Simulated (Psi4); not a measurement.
**SCAN/def2-SVP (density fitting with cc-pvdz-jkfit, sweep point 2) run of C2H3O+ (SMILES CC#[O+])**

Aim: the vertical ionisation energy of C2H3O+ at SCAN/def2-SVP (density fitting with cc-pvdz-jkfit, sweep point 2), from 2 runs. 

The results are computed with Psi4 1.11.

4 further runs of the same task are left out: 4 that didn't finish.

### 1 Starting point

The species is C2H3O+ (6 atoms), meant as a singlet with charge +1. SMILES: `CC#[O+]`. The coordinates come from a PBE0-D4/def2-TZVP relaxation.

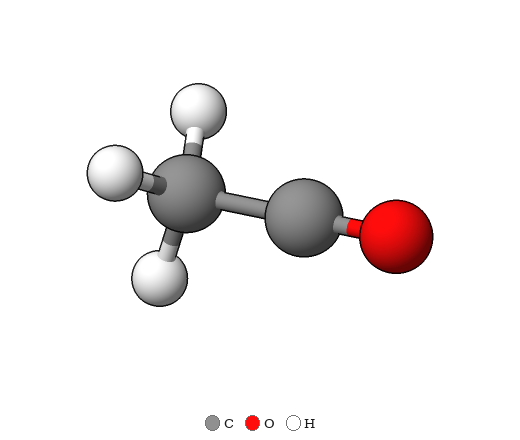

The structure, seen from a chosen angle (carbon grey, oxygen red, hydrogen white).

### 2 The energy at SCAN/def2-SVP (density fitting with cc-pvdz-jkfit, sweep point 2)

Input file job.inp:

```
memory 1.6 GB

molecule {
  1 1
  C     -0.321600     0.308400    -0.192600
  C      0.617700    -0.592600     0.370000
  O      1.353900    -1.298000     0.810700
  H     -0.073700     0.447100    -1.253200
  H     -1.324100    -0.126000    -0.083500
  H     -0.252100     1.261200     0.348500
  symmetry c1
}

set puream true
set scf_type df
set dft_radial_points 99
set dft_spherical_points 590
set df_basis_scf cc-pvdz-jkfit

energy('scan/def2-SVP')
print_variables()
```

The run is started by

```sh
$ psi4 -i job.inp -o job.out -n 1
```

job.out, shortened:

```text
[...]
  Running in c1 symmetry.
[...]
  Nuclear repulsion =   64.708135160100070
[...]
  Multiplicity = 1
[...]
  Nalpha       = 11
  Nbeta        = 11
[...]
    Number of basis functions: 57
[...]
   @DF-RKS iter   1:  -152.61059717606167    7.19063e-02   9.38359e-03 ADIIS/DIIS
[...]
   @DF-RKS iter   9:  -152.74047180873146   -2.03849e-09   5.86360e-08 DIIS
[...]
    Orbital Energies [Eh]
    ---------------------
    Doubly Occupied:
       1A    -19.356449     2A    -10.505220     3A    -10.367851
       4A     -1.418595     5A     -1.043538     6A     -0.795808
       7A     -0.753037     8A     -0.753036     9A     -0.744458
      10A     -0.664338    11A     -0.664333
[...]
  @DF-RKS Final Energy:  -152.74047180873146
   => Energetics <=
    Nuclear Repulsion Energy =             64.7081351601000705
    One-Electron Energy =                -327.6691268132221353
    Two-Electron Energy =                 130.3123791565419936
    DFT Exchange-Correlation Energy =     -20.0918593121513958
    Empirical Dispersion Energy =           0.0000000000000000
    VV10 Nonlocal Energy =                  0.0000000000000000
    Total Energy =                       -152.7404718087314563
[...]
 Multipole Moments:
 ------------------------------------------------------------------------------------
     Multipole            Electronic (a.u.)      Nuclear  (a.u.)        Total (a.u.)
 ------------------------------------------------------------------------------------
 L = 1.  Multiply by 2.5417464519 to convert [e a0] to [Debye]
 Dipole X            :          2.1938830           -3.0822134           -0.8883304
 Dipole Y            :         -2.1042136            2.9556645            0.8514510
 Dipole Z            :          1.3139882           -1.8458973           -0.5319092
 Magnitude           :                                                    1.3405324
[...]
```

Wall time 13 s (1 thread of Intel Xeon 6975P-C (Granite Rapids), shared host); peak memory 0.84 GiB.

### 3 Doublet [C2H3O]2+, same level

Input file job.in:

```
memory 1600 MB

molecule {
  2 2
  C     -0.321600     0.308400    -0.192600
  C      0.617700    -0.592600     0.370000
  O      1.353900    -1.298000     0.810700
  H     -0.073700     0.447100    -1.253200
  H     -1.324100    -0.126000    -0.083500
  H     -0.252100     1.261200     0.348500
  symmetry c1
}

set reference uks
set puream true
set scf_type df
set dft_radial_points 99
set dft_spherical_points 590
set df_basis_scf cc-pvdz-jkfit
set maxiter 150

result, w = energy("scan/def2-SVP", return_wfn=True)
```

The run is started by

```sh
$ psi4 job.in job.out -n 1
```

job.out, shortened:

```text
[...]
  Running in c1 symmetry.
[...]
  Nuclear repulsion =   64.708135160100070
[...]
  Multiplicity = 2
[...]
  Nalpha       = 11
  Nbeta        = 10
[...]
    Number of basis functions: 57
[...]
   @DF-UKS iter   1:  -151.81111693470851    8.71386e-01   7.86272e-03 ADIIS/DIIS
[...]
   @DF-UKS iter  18:  -151.93322368256139   -9.45545e-09   3.52872e-07 DIIS
[...]
   @S^2 Observed:                7.748427986E-01
[...]
    Orbital Energies [Eh]
    ---------------------
    Alpha Occupied:
       1A    -19.705603     2A    -10.822322     3A    -10.725232
       4A     -1.752371     5A     -1.384468     6A     -1.115155
       7A     -1.093612     8A     -1.068638     9A     -1.059875
      10A     -1.033385    11A     -0.983231
    Alpha Virtual:
      12A     -0.649687    13A     -0.636710    14A     -0.456819
      15A     -0.386680    16A     -0.367121    17A     -0.335763
      18A     -0.227066    19A     -0.090963    20A     -0.082638
      21A     -0.027754    22A      0.001938    23A      0.008078
      24A      0.087539    25A      0.157588    26A      0.180900
[...]
  @DF-UKS Final Energy:  -151.93322368256139
   => Energetics <=
    Nuclear Repulsion Energy =             64.7081351601000705
    One-Electron Energy =                -320.1514294485954224
    Two-Electron Energy =                 123.2089003870312638
    DFT Exchange-Correlation Energy =     -19.6988297810973023
    Empirical Dispersion Energy =           0.0000000000000000
    VV10 Nonlocal Energy =                  0.0000000000000000
    Total Energy =                       -151.9332236825613904
[...]
 Multipole Moments:
 ------------------------------------------------------------------------------------
     Multipole            Electronic (a.u.)      Nuclear  (a.u.)        Total (a.u.)
 ------------------------------------------------------------------------------------
 L = 1.  Multiply by 2.5417464519 to convert [e a0] to [Debye]
 Dipole X            :          1.3753617           -3.0822134           -1.7068517
 Dipole Y            :         -1.4747070            2.9556645            1.4809576
 Dipole Z            :          0.7477576           -1.8458973           -1.0981397
 Magnitude           :                                                    2.5124667
[...]
```

It took 32 s on 1 thread of Intel Xeon 6975P-C (Granite Rapids), shared host; peak memory 0.84 GiB.

### 4 Summary of results

Level: SCAN/def2-SVP (density fitting with cc-pvdz-jkfit, sweep point 2).

```
                                             quantity          value
                         singlet C2H3O+: total energy  -152.74047 Eh
                          singlet C2H3O+: HOMO energy      -18.08 eV
                          singlet C2H3O+: LUMO energy       -9.20 eV
                        singlet C2H3O+: HOMO–LUMO gap        8.88 eV
                      doublet [C2H3O]2+: total energy  -151.93322 Eh
doublet [C2H3O]2+: HOMO energy (highest over α and β)      -26.43 eV
 doublet [C2H3O]2+: LUMO energy (lowest over α and β)      -25.75 eV
                              doublet [C2H3O]2+: ⟨S²⟩          0.775
 vertical ionisation energy (to the doublet dication)      21.966 eV
```

**Reading.** The vertical ionisation energy comes to 21.97 eV (507 kcal/mol). The negative HOMO energy of the first species, 18.08 eV, lies 3.89 eV below that difference.
